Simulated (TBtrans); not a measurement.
# What passes: five Os atoms in a W chain

The transmission of five Os atoms in a W chain, at zero bias (PBEsol in SIESTA and TBtrans, DZP basis). The grey steps count the channels that the perfect lead has open at each energy, the most that could pass. The atoms stand where they were built, without relaxation. Spin–orbit coupling is left out. Both spins are treated alike.

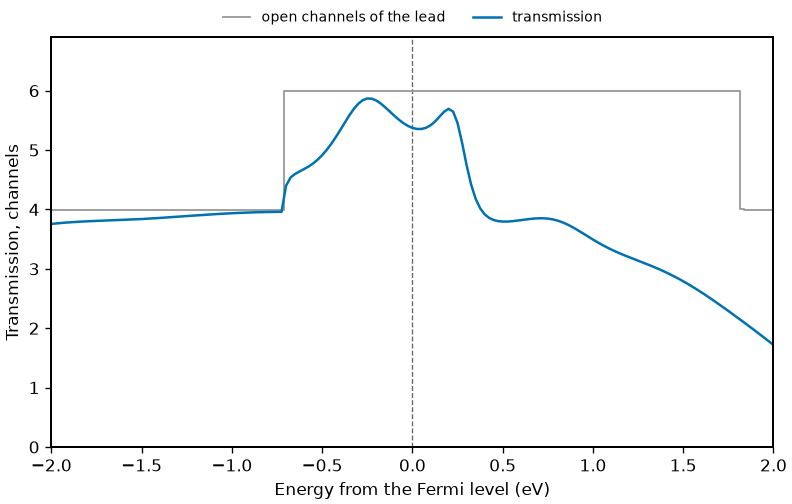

At the Fermi level the lead offers six channels for each spin, of which 5.37 get through. That makes a conductance of 5.37 G₀ (G₀ = 2e²/h). From −1.8 to −0.7 eV over 95 % of what the lead offers passes. The leads are straight, evenly spaced chains, which a free chain of such atoms needn't be.

Values given without a source come from calculations.

Measured cost: 3.4 s on 4 MPI ranks of Arm Neoverse V1, shared host (TBtrans, transmission, PBEsol, Os5W12, 17 atoms, k-mesh 1×1×2, basis DZP, transverse mesh 1×1). The earlier runs whose files it reads are not counted.
